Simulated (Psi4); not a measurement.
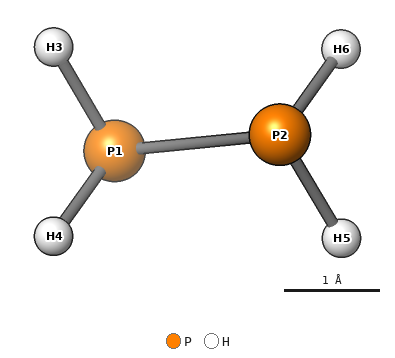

The input geometry (ball-and-stick view, seen at a tilt; atoms are numbered from 1 in the order of the input). Bond lengths as drawn: H–P 1.40 Å and P–P 2.15 Å.

# P2H4: molecular dynamics (part 1 of 2)

System: P2H4.
Method: B3LYP/6-31G, RKS, dispersion D4 (Psi4 1.11).

The geometry comes from this level: GFN2-xTB (4 decimals).

Output:
```
gradient() will perform analytic gradient computation.

   => Loading Basis Set <=

    Name: 6-31G
    Role: ORBITAL
    Keyword: BASIS

   => B3LYP-D4(BJ,EEQ)ATM: Empirical Dispersion <=

        a1 =       0.408680
        a2 =       4.538071
       alp =      16.000000
        s6 =       1.000000
        s8 =       2.029294
        s9 =       1.000000
        ga =       3.000000
        gc =       2.000000
        wf =       6.000000

         ---------------------------------------------------------
                                   SCF
                              RKS Reference
                        1 Threads,   1525 MiB Core
         ---------------------------------------------------------

  ==> Geometry <==

    Molecular point group: c1
    Full point group: C1

    Geometry (in Angstrom), charge = 0, multiplicity = 1:

       Center              X                  Y                   Z               Mass
    ------------   -----------------  -----------------  -----------------  -----------------
         P           -0.236002181287    -0.212702203097    -1.227618533753    30.973761998420
         P            0.242946041672     0.205844563199     1.228101014217    30.973761998420
         H           -1.747631815617     0.003004067912    -1.111108774943     1.007825032230
         H           -0.420187039875    -1.640368123135    -1.072867898547     1.007825032230
         H            1.696445186603     0.119365445651     1.092532772266     1.007825032230
         H            0.257966110990     1.728756329676     1.076615697331     1.007825032230

  Running in c1 symmetry.

  Rotational constants: A =      1.95942  B =      0.15081  C =      0.14996 [cm^-1]
  Rotational constants: A =  58742.04381  B =   4521.20019  C =   4495.67911 [MHz]
  Nuclear repulsion =   79.693344474285709

  Charge       = 0
  Multiplicity = 1
  Electrons    = 34
  Nalpha       = 17
  Nbeta        = 17

  ==> Algorithm <==

  SCF Algorithm Type is DF.
  DIIS enabled.
  MOM disabled.
  Fractional occupation disabled.
  Guess Type is SAD.
  Energy threshold   = 1.00e-08
  Density threshold  = 1.00e-08
  Integral threshold = 1.00e-12

  ==> Primary Basis <==

  Basis Set: 6-31G
    Blend: 6-31G
    Number of shells: 22
    Number of basis functions: 34
    Number of Cartesian functions: 34
    Spherical Harmonics?: false
    Max angular momentum: 1

  ==> DFT Potential <==

   => LibXC <=

    Version 7.1.2

   => Composite Functional: B3LYP-D4BJEEQATM <=

    B3LYP-d4bjeeqatm Hyb-GGA Exchange-Correlation Functional

    Deriv               =              1
    GGA                 =           TRUE
    Meta                =          FALSE

    Exchange Hybrid     =           TRUE
    MP2 Hybrid          =          FALSE

   => Exchange Functionals <=

    0.0800   Slater exchange
    0.7200         Becke 88

   => Exact (HF) Exchange <=

    0.2000               HF

   => Correlation Functionals <=

    0.1900   Vosko, Wilk & Nusair (VWN5_RPA)
    0.8100   Lee, Yang & Parr

   => LibXC Density Thresholds  <==

    XC_HYB_GGA_XC_B3LYP:  1.00E-15

   => Molecular Quadrature <=

    Radial Scheme          =       TREUTLER
    Pruning Scheme         =           NONE
    Nuclear Scheme         =       TREUTLER

    Blocking Scheme        =         OCTREE
    BS radius alpha        =              1
    Pruning alpha          =              1
    Radial Points          =             75
    Spherical Points       =            302
    Total Points           =         130111
    Total Blocks           =           1030
    Max Points             =            256
    Max Functions          =             33
    Weights Tolerance      =       1.00E-15

   => Loading Basis Set <=

    Name: (6-31G AUX)
    Role: JKFIT
    Keyword: DF_BASIS_SCF

  ==> Integral Setup <==

  DFHelper Memory: AOs need 0.004 GiB; user supplied 1.014 GiB.
  SCF_SUBTYPE=INCORE selected. In-core MEM_DF algorithm will be used.
  Using in-core AOs.

  ==> MemDFJK: Density-Fitted J/K Matrices <==

    J tasked:                   Yes
    K tasked:                   Yes
    wK tasked:                   No
    Memory [MiB]:              1037
    Algorithm:                 Core
    Schwarz Cutoff:           1E-12
    Mask sparsity (%):       1.5571
    Fitting Condition:        1E-10

   => Auxiliary Basis Set <=

  Basis Set: (6-31G AUX)
    Blend: CC-PVDZ-JKFIT
    Number of shells: 108
    Number of basis functions: 360
    Number of Cartesian functions: 360
    Spherical Harmonics?: false
    Max angular momentum: 3

  Cached 100.0% of DFT collocation blocks in 0.104 [GiB].

  Minimum eigenvalue in the overlap matrix is 1.1061519375E-02.
  Reciprocal condition number of the overlap matrix is 2.9636272024E-03.
    Using symmetric orthogonalization.

  ==> Pre-Iterations <==

  SCF Guess: Superposition of Atomic Densities via on-the-fly atomic UHF (no occupation information).

   -------------------------
    Irrep   Nso     Nmo
   -------------------------
     A         34      34
   -------------------------
    Total      34      34
   -------------------------

  ==> Iterations <==

                           Total Energy        Delta E     RMS |[F,P]|

   @DF-RKS iter SAD:  -684.50304985264165   -6.84503e+02   0.00000e+00
   @DF-RKS iter   1:  -684.98120764971645   -4.78158e-01   6.84137e-03 ADIIS/DIIS
   @DF-RKS iter   2:  -684.99127879693958   -1.00711e-02   6.06771e-03 ADIIS/DIIS
   @DF-RKS iter   3:  -685.02656148439075   -3.52827e-02   2.69670e-04 ADIIS/DIIS
   @DF-RKS iter   4:  -685.02665499234831   -9.35080e-05   4.19134e-05 DIIS
   @DF-RKS iter   5:  -685.02665691358993   -1.92124e-06   1.75043e-05 DIIS
   @DF-RKS iter   6:  -685.02665720590028   -2.92310e-07   7.38018e-06 DIIS
   @DF-RKS iter   7:  -685.02665726497355   -5.90733e-08   8.07246e-07 DIIS
   @DF-RKS iter   8:  -685.02665726576242   -7.88873e-10   3.60848e-08 DIIS
   @DF-RKS iter   9:  -685.02665726576470   -2.27374e-12   9.61068e-09 DIIS
  Energy and wave function converged.

  ==> Post-Iterations <==

   Electrons on quadrature grid:
      Ntotal   =   34.0000026342 ; deviation = 2.634e-06

    Orbital Energies [Eh]
    ---------------------

    Doubly Occupied:

       1A    -77.097012     2A    -77.096103     3A     -6.582823
       4A     -6.582200     5A     -4.743541     6A     -4.743326
       7A     -4.742918     8A     -4.742616     9A     -4.739013
      10A     -4.738418    11A     -0.671536    12A     -0.610564
      13A     -0.401619    14A     -0.373247    15A     -0.337358
      16A     -0.316042    17A     -0.249283

    Virtual:

      18A     -0.061805    19A      0.015604    20A      0.018622
      21A      0.048018    22A      0.067110    23A      0.265365
      24A      0.277924    25A      0.288770    26A      0.297737
      27A      0.309957    28A      0.323162    29A      0.449278
      30A      0.563218    31A      0.839424    32A      0.872363
      33A      0.879312    34A      0.920001

    Final Occupation by Irrep:
              A
    DOCC [    17 ]
    NA   [    17 ]
    NB   [    17 ]

  @DF-RKS Final Energy:  -685.02665726576470

   => Energetics <=

    Nuclear Repulsion Energy =             79.6933444742857091
    One-Electron Energy =               -1104.4398709175115982
    Two-Electron Energy =                 378.2819993141199006
    DFT Exchange-Correlation Energy =     -38.5559574365636308
    Empirical Dispersion Energy =          -0.0061727000952131
    VV10 Nonlocal Energy =                  0.0000000000000000
    Total Energy =                       -685.0266572657646975

Computation Completed

Properties will be evaluated at   0.000000,   0.000000,   0.000000 [a0]

Properties computed using the SCF density matrix

 Multipole Moments:

 ------------------------------------------------------------------------------------
     Multipole            Electronic (a.u.)      Nuclear  (a.u.)        Total (a.u.)
 ------------------------------------------------------------------------------------

 L = 1.  Multiply by 2.5417464519 to convert [e a0] to [Debye]
 Dipole X            :          0.2313483           -0.2064519            0.0248964
 Dipole Y            :         -0.2300531            0.2038885           -0.0261647
 Dipole Z            :          0.0165048           -0.0143449            0.0021599
 Magnitude           :                                                    0.0361813

 ------------------------------------------------------------------------------------

	total time  =          2 seconds =       0.03 minutes

         ------------------------------------------------------------
                                   SCF GRAD
         ------------------------------------------------------------

  ==> Geometry <==

    Molecular point group: c1
    Full point group: C1

    Geometry (in Angstrom), charge = 0, multiplicity = 1:

       Center              X                  Y                   Z               Mass
    ------------   -----------------  -----------------  -----------------  -----------------
         P           -0.236002181287    -0.212702203097    -1.227618533753    30.973761998420
         P            0.242946041672     0.205844563199     1.228101014217    30.973761998420
         H           -1.747631815617     0.003004067912    -1.111108774943     1.007825032230
         H           -0.420187039875    -1.640368123135    -1.072867898547     1.007825032230
         H            1.696445186603     0.119365445651     1.092532772266     1.007825032230
         H            0.257966110990     1.728756329676     1.076615697331     1.007825032230

  Nuclear repulsion =   79.693344474285709

  ==> Basis Set <==

  Basis Set: 6-31G
    Blend: 6-31G
    Number of shells: 22
    Number of basis functions: 34
    Number of Cartesian functions: 34
    Spherical Harmonics?: false
    Max angular momentum: 1

  ==> DFJKGrad: Density-Fitted SCF Gradients <==

    Gradient:                    1
    J tasked:                  Yes
    K tasked:                  Yes
    wK tasked:                  No
    Integrals threads:           1
    Memory [MiB]:             1144
    Schwarz Cutoff:          1E-12
    Fitting Condition:       1E-10

   => Auxiliary Basis Set <=

  Basis Set: (6-31G AUX)
    Blend: CC-PVDZ-JKFIT
    Number of shells: 108
    Number of basis functions: 360
    Number of Cartesian functions: 360
    Spherical Harmonics?: false
    Max angular momentum: 3

  ==> DFT Potential <==

   => LibXC <=

    Version 7.1.2

   => Composite Functional: B3LYP-D4BJEEQATM <=

    B3LYP-d4bjeeqatm Hyb-GGA Exchange-Correlation Functional

    Deriv               =              1
    GGA                 =           TRUE
    Meta                =          FALSE

    Exchange Hybrid     =           TRUE
    MP2 Hybrid          =          FALSE

   => Exchange Functionals <=

    0.0800   Slater exchange
    0.7200         Becke 88

   => Exact (HF) Exchange <=

    0.2000               HF

   => Correlation Functionals <=

    0.1900   Vosko, Wilk & Nusair (VWN5_RPA)
    0.8100   Lee, Yang & Parr

   => LibXC Density Thresholds  <==

    XC_HYB_GGA_XC_B3LYP:  1.00E-15

   => Molecular Quadrature <=

    Radial Scheme          =       TREUTLER
    Pruning Scheme         =           NONE
    Nuclear Scheme         =       TREUTLER

    Blocking Scheme        =         OCTREE
    BS radius alpha        =              1
    Pruning alpha          =              1
    Radial Points          =             75
    Spherical Points       =            302
    Total Points           =         130111
    Total Blocks           =           1030
    Max Points             =            256
    Max Functions          =             33
    Weights Tolerance      =       1.00E-15

  -Total Gradient:
     Atom            X                  Y                   Z
    ------   -----------------  -----------------  -----------------
       1        0.017834219468    -0.008887172995    -0.016570328705
       2        0.003757538684    -0.017732858236     0.017669224087
       3       -0.022857919187     0.000615373749    -0.000684688070
       4       -0.002229189161     0.002900100336    -0.002282531637
       5        0.002931436500     0.000298022657     0.002426149961
       6        0.000559821244     0.022809753261    -0.000554406294

	total time  =          0 seconds =       0.00 minutes
```

Standard output:
```
step   0  Epot  -18640.274583  Ekin  0.144542  Etot  -18640.130041 eV  T   186.4 K
step   1  Epot  -18640.282499  Ekin  0.152855  Etot  -18640.129644 eV  T   197.1 K
step   2  Epot  -18640.321939  Ekin  0.191401  Etot  -18640.130537 eV  T   246.8 K
step   3  Epot  -18640.377663  Ekin  0.245227  Etot  -18640.132436 eV  T   316.2 K
step   4  Epot  -18640.420088  Ekin  0.286627  Etot  -18640.133461 eV  T   369.6 K
step   5  Epot  -18640.431983  Ekin  0.299294  Etot  -18640.132689 eV  T   385.9 K
step   6  Epot  -18640.422696  Ekin  0.291725  Etot  -18640.130971 eV  T   376.1 K
step   7  Epot  -18640.416889  Ekin  0.287288  Etot  -18640.129602 eV  T   370.4 K
step   8  Epot  -18640.435108  Ekin  0.305774  Etot  -18640.129334 eV  T   394.3 K
step   9  Epot  -18640.481628  Ekin  0.351401  Etot  -18640.130228 eV  T   453.1 K
step  10  Epot  -18640.543205  Ekin  0.411448  Etot  -18640.131757 eV  T   530.5 K
step  11  Epot  -18640.597341  Ekin  0.464313  Etot  -18640.133028 eV  T   598.7 K
step  12  Epot  -18640.625952  Ekin  0.492583  Etot  -18640.133369 eV  T   635.1 K
step  13  Epot  -18640.625310  Ekin  0.492426  Etot  -18640.132884 eV  T   634.9 K
step  14  Epot  -18640.604972  Ekin  0.473049  Etot  -18640.131923 eV  T   609.9 K
step  15  Epot  -18640.582562  Ekin  0.452011  Etot  -18640.130551 eV  T   582.8 K
step  16  Epot  -18640.579869  Ekin  0.450080  Etot  -18640.129789 eV  T   580.3 K
step  17  Epot  -18640.606609  Ekin  0.475533  Etot  -18640.131076 eV  T   613.1 K
step  18  Epot  -18640.642187  Ekin  0.508859  Etot  -18640.133328 eV  T   656.1 K
step  19  Epot  -18640.651726  Ekin  0.517646  Etot  -18640.134080 eV  T   667.4 K
step  20  Epot  -18640.621165  Ekin  0.488363  Etot  -18640.132802 eV  T   629.7 K
step  21  Epot  -18640.566862  Ekin  0.436067  Etot  -18640.130795 eV  T   562.3 K
step  22  Epot  -18640.517831  Ekin  0.388431  Etot  -18640.129400 eV  T   500.8 K
step  23  Epot  -18640.495167  Ekin  0.365956  Etot  -18640.129210 eV  T   471.9 K
step  24  Epot  -18640.502038  Ekin  0.371914  Etot  -18640.130124 eV  T   479.5 K
step  25  Epot  -18640.524808  Ekin  0.393256  Etot  -18640.131552 eV  T   507.1 K
```

Trajectory as extended XYZ (Å, eV, eV/Å), 26 frames, from step=0 to step=25:
```
6
Properties=species:S:1:pos:R:3:forces:R:3 step=0 energy=-18640.27473
P    -0.2831   -0.1749   -1.0253    0.0689   0.1735  -2.8554
P     0.2836    0.1730    1.0229   -0.0788  -0.1413   2.8623
H    -1.6380    0.0643   -0.7862   -1.1656   0.2654  -0.0480
H    -0.4417   -1.5496   -0.8459   -0.0903  -1.2137  -0.0940
H     1.6393   -0.0621    0.7896    1.1841  -0.2695   0.0384
H     0.4401    1.5493    0.8448    0.0817   1.1857   0.0966
6
Properties=species:S:1:pos:R:3:forces:R:3 step=1 energy=-18640.28265
P    -0.2802   -0.1748   -1.0277    0.4311  -0.4007  -2.8033
P     0.2799    0.1739    1.0257    0.1967  -0.6037   2.7871
H    -1.6198    0.0696   -0.7942   -1.5310   0.2869   0.0075
H    -0.4332   -1.5754   -0.8528   -0.0654  -0.6453  -0.1447
H     1.6512   -0.0598    0.7917    0.8422  -0.1961   0.1000
H     0.4264    1.5359    0.8462    0.1264   1.5588   0.0534
6
Properties=species:S:1:pos:R:3:forces:R:3 step=2 energy=-18640.32209
P    -0.2772   -0.1748   -1.0310    0.4642  -0.9373  -2.6831
P     0.2762    0.1746    1.0293    0.6120  -0.7434   2.6410
H    -1.6163    0.0775   -0.8020   -1.5338   0.2378   0.0137
H    -0.4253   -1.6073   -0.8611   -0.0471  -0.0254  -0.1839
H     1.6711   -0.0593    0.7947    0.3646  -0.0898   0.1696
H     0.4140    1.5374    0.8481    0.1399   1.5581   0.0428
6
Properties=species:S:1:pos:R:3:forces:R:3 step=3 energy=-18640.37781
P    -0.2740   -0.1750   -1.0351    0.1705  -1.3030  -2.5087
P     0.2728    0.1750    1.0338    1.0374  -0.5285   2.4412
H    -1.6274    0.0878   -0.8098   -1.1737   0.1206  -0.0285
H    -0.4178   -1.6395   -0.8712   -0.0418   0.5073  -0.1998
H     1.6946   -0.0596    0.7993   -0.1164   0.0210   0.2268
H     0.4028    1.5539    0.8504    0.1240   1.1826   0.0690
```

The Psi4 run behind this (6 atoms in its input) took 44 s of wall time on one thread of Intel Xeon 6975P-C (Granite Rapids). The host was shared with other jobs.
